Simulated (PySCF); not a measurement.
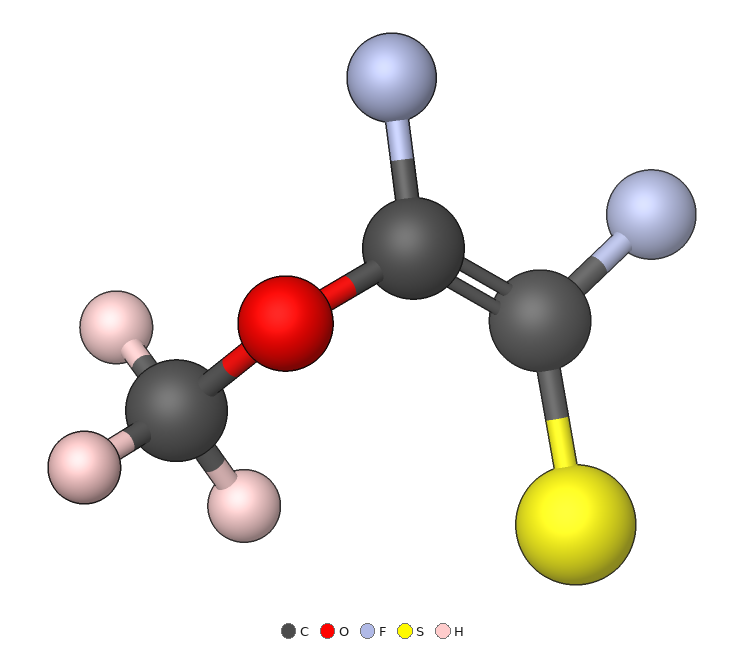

The picture shows a molecular structure as a ball-and-stick model. Double and triple bonds are drawn as two and three sticks.

The species has charge −1 and is a spin singlet. Geometry: an end point of a reaction path computed with GFN2-xTB.

Q: What is the molecular formula?

A: C3H3F2OS(-), 10 atoms: 3 carbon, 3 hydrogen, 2 fluorine, 1 oxygen and 1 sulfur.

Q: Describe its rings.

A: It has no ring.

Time and hardware: the PBE0/pcSseg-1 NMR shielding run behind this (10 atoms in its input) took 20 s (wall time) on one thread (processor not recorded).
